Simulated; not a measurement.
C₅H₁₀O₂: geometry relaxation (part 1 of 2)

- system: C₅H₁₀O₂
- method: RHF/def2-SVP

It belongs to a series of runs on one base structure; here: end point B relaxed.

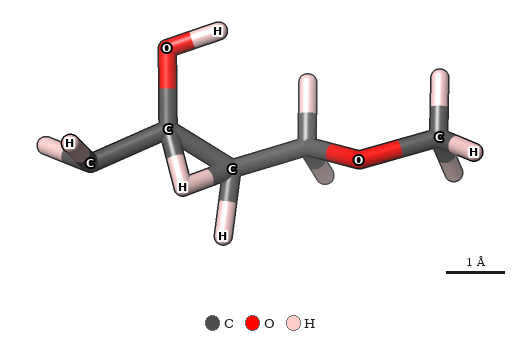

Figure 1. The structure as given in the input (stick view, seen on its broad side). Bond lengths as drawn: C–C 1.34 to 1.52 Å, C–H 1.05 to 1.19 Å, C–O 1.41 to 1.47 Å and H–O 0.95 Å.

**Input**
```yaml
crystal:
  periodic: [false, false, false]
  atoms:
    - { symbol: C, position_ang: [1.6441, -1.8582, -1.8909] }
    - { symbol: O, position_ang: [0.4615, -1.2784, -1.2312] }
    - { symbol: C, position_ang: [0.7011, 0.0203, -0.7171] }
    - { symbol: C, position_ang: [-0.4575, 0.5382, -0.0968] }
    - { symbol: C, position_ang: [-0.7892, 0.7579, 1.1858] }
    - { symbol: C, position_ang: [-2.0875, 1.3664, 1.6759] }
    - { symbol: O, position_ang: [0.1201, 0.4869, 2.2237] }
    - { symbol: H, position_ang: [1.3709, -2.7878, -2.2871] }
    - { symbol: H, position_ang: [1.8791, -1.1627, -2.7078] }
    - { symbol: H, position_ang: [2.4416, -1.9134, -1.1897] }
    - { symbol: H, position_ang: [1.5443, -0.0372, 0.0399] }
    - { symbol: H, position_ang: [1.0549, 0.7027, -1.4951] }
    - { symbol: H, position_ang: [-1.3579, 0.7781, -0.8375] }
    - { symbol: H, position_ang: [-2.611, 0.6701, 2.3813] }
    - { symbol: H, position_ang: [-1.46202, 0.58899, 0.34504] }
    - { symbol: H, position_ang: [-1.8981, 2.3255, 2.225] }
    - { symbol: H, position_ang: [0.7409, -0.1513, 1.9069] }
basis:
  gaussian: { orbitals: def2-SVP }
hamiltonian:
  xc: hf
relax:
  f_tol: 0.02
  max_steps: 50
output:
  orbitals: {}
```

Command:
```bash
dft run input.yaml --threads 2 --pin off --max-ram 3072MiB --backend cpu --events-out ev --progress --plain --runs-dir out
```

**The program's output**
```
The last accepted step is kept in [file] (removed where the run ends without a failure and the disk answers)
Engine: dft, aarch64-unknown-linux-gnu
Functional definition: HF
  exchange = exact_x
  correlation = 0
1665 factors; integrals over basis functions are off by at most 5.0e-4 eV
mean field evaluation 1: about -9362.9438 eV, gradient 4.3e1 eV
mean field evaluation 2: about -9363.1592 eV, gradient 4.3e1 eV
mean field evaluation 4: about -9367.8859 eV, gradient 5.7e0 eV
mean field evaluation 8: about -9367.9860 eV, gradient 1.4e-1 eV
mean field -9367.98616803 eV, -344.2671418261 hartree, gradient 2.1e-5 eV, S^2 0.000000; 0 other end points of the search recorded, 0 dependent functions left out
the calculation of the forces begins
reference -9367.98616803 eV, -344.2671418261 hartree; 28, 28 occupied and 120, 120 virtual orbitals, 1665 factors
relax step   1: F+E_penalty+E_count = -9367.98616803 eV  Δ(F+E_penalty+E_count) = +0.000e0 eV  max|allowed force component| = 9.227e0 eV/Å  Δτ_max = 0.0000 Å  (37 SCF iters, accepted)
these checks for a lower state are left out or cut short: starts, cluster_reference, orbital_swaps, neighbouring_geometries, increment
1665 factors; integrals over basis functions are off by at most 7.3e-4 eV
mean field evaluation 16: about -9370.2423 eV, gradient 2.4e-3 eV
mean field -9370.24232267 eV, -344.3500539798 hartree, gradient 3.4e-5 eV, S^2 0.000000; 0 other end points of the search recorded, 0 dependent functions left out
[... from here on the field's lines of each further geometry are left out, up to the last ...]
relax step   2: F+E_penalty+E_count = -9370.24232267 eV  Δ(F+E_penalty+E_count) = -2.256e0 eV  max|allowed force component| = 5.411e0 eV/Å  Δτ_max = 0.1930 Å  (36 SCF iters, accepted)
relax step   3: F+E_penalty+E_count = -9371.48470940 eV  Δ(F+E_penalty+E_count) = -1.242e0 eV  max|allowed force component| = 2.652e0 eV/Å  Δτ_max = 0.1920 Å  (34 SCF iters, accepted)
relax step   4: F+E_penalty+E_count = -9372.50777577 eV  Δ(F+E_penalty+E_count) = -1.023e0 eV  max|allowed force component| = 3.516e0 eV/Å  Δτ_max = 0.1905 Å  (36 SCF iters, accepted)
relax step   5: F+E_penalty+E_count = -9373.93814941 eV  Δ(F+E_penalty+E_count) = -1.430e0 eV  max|allowed force component| = 3.690e0 eV/Å  Δτ_max = 0.1965 Å  (35 SCF iters, accepted)
relax step   6: F+E_penalty+E_count = -9375.19273211 eV  Δ(F+E_penalty+E_count) = -1.255e0 eV  max|allowed force component| = 2.730e0 eV/Å  Δτ_max = 0.1948 Å  (34 SCF iters, accepted)
relax step   7: F+E_penalty+E_count = -9376.05428862 eV  Δ(F+E_penalty+E_count) = -8.616e-1 eV  max|allowed force component| = 2.200e0 eV/Å  Δτ_max = 0.1983 Å  (34 SCF iters, accepted)
relax step   8: F+E_penalty+E_count = -9376.45065285 eV  Δ(F+E_penalty+E_count) = -3.964e-1 eV  max|allowed force component| = 8.613e-1 eV/Å  Δτ_max = 0.1956 Å  (34 SCF iters, accepted)
relax step   9: F+E_penalty+E_count = -9376.65828321 eV  Δ(F+E_penalty+E_count) = -2.076e-1 eV  max|allowed force component| = 6.226e-1 eV/Å  Δτ_max = 0.1999 Å  (33 SCF iters, accepted)
relax step  10: F+E_penalty+E_count = -9376.74461936 eV  Δ(F+E_penalty+E_count) = -8.634e-2 eV  max|allowed force component| = 5.760e-1 eV/Å  Δτ_max = 0.1918 Å  (34 SCF iters, accepted)
relax step  11: F+E_penalty+E_count = -9376.77282001 eV  Δ(F+E_penalty+E_count) = -2.820e-2 eV  max|allowed force component| = 2.512e-1 eV/Å  Δτ_max = 0.1116 Å  (33 SCF iters, accepted)
relax step  12: F+E_penalty+E_count = -9376.78790609 eV  Δ(F+E_penalty+E_count) = -1.509e-2 eV  max|allowed force component| = 2.187e-1 eV/Å  Δτ_max = 0.1799 Å  (33 SCF iters, accepted)
relax step  13: F+E_penalty+E_count = -9376.59693458 eV  Δ(F+E_penalty+E_count) = +1.910e-1 eV  max|allowed force component| = 1.305e0 eV/Å  Δτ_max = 0.2000 Å  (31 SCF iters, rejected (line search))
relax step  14: F+E_penalty+E_count = -9376.80785785 eV  Δ(F+E_penalty+E_count) = -1.995e-2 eV  max|allowed force component| = 1.060e-1 eV/Å  Δτ_max = 0.0999 Å  (32 SCF iters, accepted)
relax step  15: F+E_penalty+E_count = -9376.81259789 eV  Δ(F+E_penalty+E_count) = -4.740e-3 eV  max|allowed force component| = 2.712e-1 eV/Å  Δτ_max = 0.0997 Å  (32 SCF iters, accepted)
relax step  16: F+E_penalty+E_count = -9376.81424781 eV  Δ(F+E_penalty+E_count) = -1.650e-3 eV  max|allowed force component| = 4.447e-2 eV/Å  Δτ_max = 0.0458 Å  (33 SCF iters, accepted)
relax step  17: F+E_penalty+E_count = -9376.81476934 eV  Δ(F+E_penalty+E_count) = -5.215e-4 eV  max|allowed force component| = 8.428e-2 eV/Å  Δτ_max = 0.0234 Å  (34 SCF iters, accepted)
relax step  18: F+E_penalty+E_count = -9376.81518649 eV  Δ(F+E_penalty+E_count) = -4.171e-4 eV  max|allowed force component| = 2.914e-2 eV/Å  Δτ_max = 0.0077 Å  (34 SCF iters, accepted)
relax step  19: F+E_penalty+E_count = -9376.81526525 eV  Δ(F+E_penalty+E_count) = -7.876e-5 eV  max|allowed force component| = 3.680e-2 eV/Å  Δτ_max = 0.0215 Å  (33 SCF iters, accepted)
relax step  20: F+E_penalty+E_count = -9376.81576049 eV  Δ(F+E_penalty+E_count) = -4.952e-4 eV  max|allowed force component| = 2.128e-2 eV/Å  Δτ_max = 0.0194 Å  (34 SCF iters, accepted)
relax step  21: F+E_penalty+E_count = -9376.81662521 eV  Δ(F+E_penalty+E_count) = -8.647e-4 eV  max|allowed force component| = 1.096e-1 eV/Å  Δτ_max = 0.1119 Å  (33 SCF iters, accepted)
relax step  22: F+E_penalty+E_count = -9376.81804133 eV  Δ(F+E_penalty+E_count) = -1.416e-3 eV  max|allowed force component| = 8.235e-2 eV/Å  Δτ_max = 0.0142 Å  (35 SCF iters, accepted)
relax step  23: F+E_penalty+E_count = -9376.82245705 eV  Δ(F+E_penalty+E_count) = -4.416e-3 eV  max|allowed force component| = 1.407e-1 eV/Å  Δτ_max = 0.1306 Å  (34 SCF iters, accepted)
relax step  24: F+E_penalty+E_count = -9376.82728730 eV  Δ(F+E_penalty+E_count) = -4.830e-3 eV  max|allowed force component| = 4.220e-1 eV/Å  Δτ_max = 0.1948 Å  (33 SCF iters, accepted)
relax step  25: F+E_penalty+E_count = -9376.83933668 eV  Δ(F+E_penalty+E_count) = -1.205e-2 eV  max|allowed force component| = 4.828e-1 eV/Å  Δτ_max = 0.1625 Å  (34 SCF iters, accepted)
relax step  26: F+E_penalty+E_count = -9376.86537149 eV  Δ(F+E_penalty+E_count) = -2.603e-2 eV  max|allowed force component| = 6.066e-1 eV/Å  Δτ_max = 0.1955 Å  (33 SCF iters, accepted)
relax step  27: F+E_penalty+E_count = -9376.90876033 eV  Δ(F+E_penalty+E_count) = -4.339e-2 eV  max|allowed force component| = 5.377e-1 eV/Å  Δτ_max = 0.1927 Å  (33 SCF iters, accepted)
relax step  28: F+E_penalty+E_count = -9376.93708585 eV  Δ(F+E_penalty+E_count) = -2.833e-2 eV  max|allowed force component| = 4.597e-1 eV/Å  Δτ_max = 0.2000 Å  (34 SCF iters, accepted)
relax step  29: F+E_penalty+E_count = -9376.98311498 eV  Δ(F+E_penalty+E_count) = -4.603e-2 eV  max|allowed force component| = 3.516e-1 eV/Å  Δτ_max = 0.1532 Å  (33 SCF iters, accepted)
relax step  30: F+E_penalty+E_count = -9376.99812316 eV  Δ(F+E_penalty+E_count) = -1.501e-2 eV  max|allowed force component| = 3.917e-1 eV/Å  Δτ_max = 0.1065 Å  (34 SCF iters, accepted)
relax step  31: F+E_penalty+E_count = -9376.99821195 eV  Δ(F+E_penalty+E_count) = -8.879e-5 eV  max|allowed force component| = 8.196e-1 eV/Å  Δτ_max = 0.1999 Å  (31 SCF iters, accepted)
relax step  32: F+E_penalty+E_count = -9377.02774342 eV  Δ(F+E_penalty+E_count) = -2.953e-2 eV  max|allowed force component| = 3.307e-1 eV/Å  Δτ_max = 0.1198 Å  (33 SCF iters, accepted)
relax step  33: F+E_penalty+E_count = -9376.97147682 eV  Δ(F+E_penalty+E_count) = +5.627e-2 eV  max|allowed force component| = 1.649e0 eV/Å  Δτ_max = 0.1290 Å  (34 SCF iters, rejected (line search))
relax step  34: F+E_penalty+E_count = -9377.03746284 eV  Δ(F+E_penalty+E_count) = -9.719e-3 eV  max|allowed force component| = 2.867e-1 eV/Å  Δτ_max = 0.0645 Å  (33 SCF iters, accepted)
relax step  35: F+E_penalty+E_count = -9377.04289434 eV  Δ(F+E_penalty+E_count) = -5.431e-3 eV  max|allowed force component| = 1.203e-1 eV/Å  Δτ_max = 0.0980 Å  (34 SCF iters, accepted)
relax step  36: F+E_penalty+E_count = -9377.04505326 eV  Δ(F+E_penalty+E_count) = -2.159e-3 eV  max|allowed force component| = 8.259e-2 eV/Å  Δτ_max = 0.0199 Å  (33 SCF iters, accepted)
relax step  37: F+E_penalty+E_count = -9377.04650315 eV  Δ(F+E_penalty+E_count) = -1.450e-3 eV  max|allowed force component| = 1.967e-2 eV/Å  Δτ_max = 0.0350 Å  (33 SCF iters, accepted)
relax step  38: F+E_penalty+E_count = -9377.04721920 eV  Δ(F+E_penalty+E_count) = -7.161e-4 eV  max|allowed force component| = 5.311e-2 eV/Å  Δτ_max = 0.0771 Å  (33 SCF iters, accepted)
relax step  39: F+E_penalty+E_count = -9377.04745579 eV  Δ(F+E_penalty+E_count) = -2.366e-4 eV  max|allowed force component| = 6.461e-2 eV/Å  Δτ_max = 0.0234 Å  (34 SCF iters, accepted)
the calculation of the forces begins
reference -9377.04780503 eV, -344.6001508436 hartree; 28, 28 occupied and 120, 120 virtual orbitals, 1665 factors
relax step  40: F+E_penalty+E_count = -9377.04780503 eV  Δ(F+E_penalty+E_count) = -3.492e-4 eV  max|allowed force component| = 1.313e-2 eV/Å  Δτ_max = 0.0079 Å  (34 SCF iters, accepted)
1665 factors; integrals over basis functions are off by at most 8.1e-4 eV
mean field evaluation 288: about -9372.9327 eV, gradient 3.9e1 eV
```

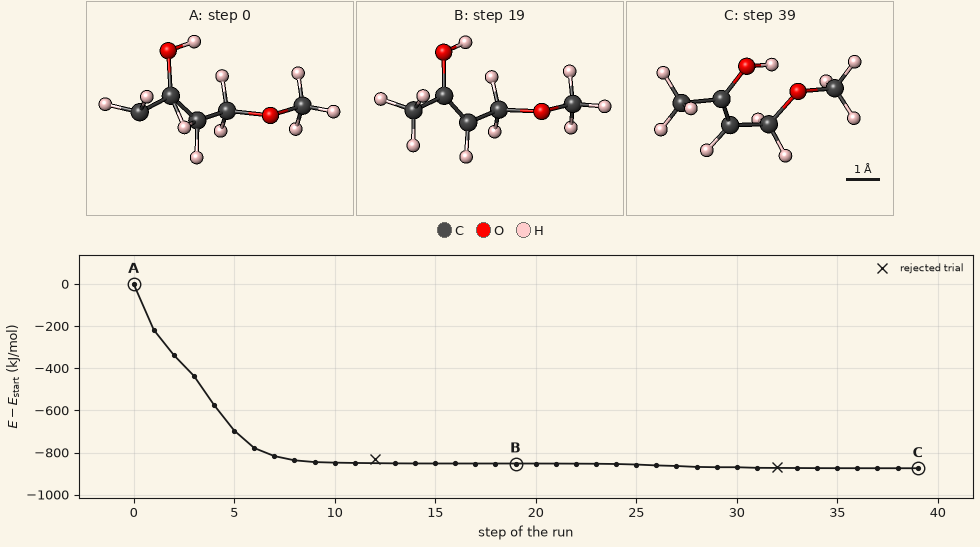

Figure 2. Frames of the relaxation (ball-and-stick view, seen at a tilt) above the curves, on which the letters mark them (the first geometry is step 0 here and step 1 in the log).

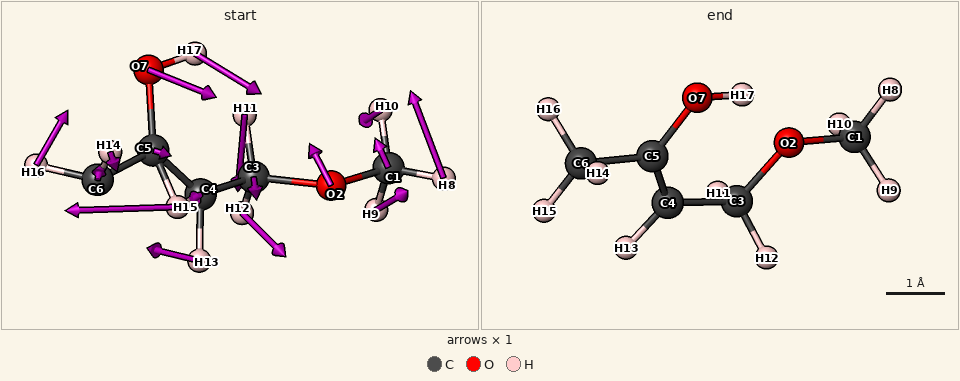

Figure 3. Before (left) and after (right) the relaxation, at one scale (ball-and-stick view, seen at a tilt). The pink arrows give the displacements, at true length. The energy falls by 874.3 kJ/mol in 39 geometry steps. Largest force component: 9.2 eV/Å at the start, 0.013 eV/Å at the end. The line search rejected the trial steps at points 12, 32 (counted from 0) and went back. The atom that moves furthest after the best rigid fit is H15 (1.98 Å). Largest moves by element: H 1.98 Å, O 1.44 Å, C 0.59 Å. Among the contacts that change: C4–H15 1.099 → 2.638 Å, C5–H15 1.090 → 2.155 Å, C6–H15 1.663 → 1.088 Å, C4–H13 1.190 → 1.082 Å. New bonds form: C6–H15 (1.66 → 1.09 Å). Bonds break: C4–H15 (1.10 → 2.64 Å), C5–H15 (1.09 → 2.15 Å). Among the angles that change: O2–C1–H9 104.8° → 111.3°, C5–C4–H13 112.0° → 117.3°, C3–C4–C5 133.0° → 128.2°. (Atoms are counted from 1 in the order of the input.)

The run behind this (17 atoms in its input) needed 1.8 min of wall time on 2 threads of Arm Neoverse V2, with a peak memory of 0.4 GiB. The host was shared, so the time is rough. The program was a development build.
